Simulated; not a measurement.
```xyz
10

C    -0.5819   -0.6538   -1.3580
C    -0.3716   -0.6517    1.5965
As   -0.5976   -1.9549    0.1288
H    -0.4868   -1.1909   -2.3133
H    -1.5410   -0.1144   -1.3629
H     0.2395    0.0716   -1.2661
H     0.8894   -2.2944    0.0232
H    -1.3206   -0.1126    1.7369
H     0.4280    0.0740    1.3878
H    -0.1414   -1.1873    2.5293
```

Geometry: r2SCAN-D4/def2-SVP.

Method: isolated molecule in a Gaussian basis; Kohn-Sham density functional theory, functional PBE0.

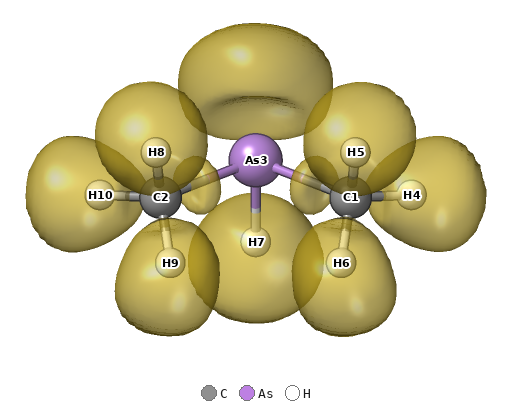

C2H7As (SMILES C[AsH]C). Isosurface of the electron localisation function at 0.8 (yellow), seen from one side. Core shells and regions of very low density are left out.

Question: Where are the electrons localised?

Answer: The surface consists of two regions between bonded As–C atoms (shared pairs), seven regions around hydrogen nuclei and one lobe on As, pointing away from the bonds (lone pairs).

Values along some short contacts:
C–As (1.98 Å): the ELF peaks at about 0.90 between the atoms: a covalent bond. C–H (1.10 Å): the ELF climbs to about 1 towards the hydrogen, as it does in any bond to H; an ordinary covalent bond to hydrogen.

Time and hardware: the run behind this (10 atoms in its input) took 1.9 s of wall time on 2 threads of AMD EPYC 9R45 (Zen 5). Launch command: `dft run input.yaml --threads 2 --pin off --max-ram 4350MiB --events-out events.jsonl --progress --plain --runs-dir runs`. The host was shared, and the program was a development build.
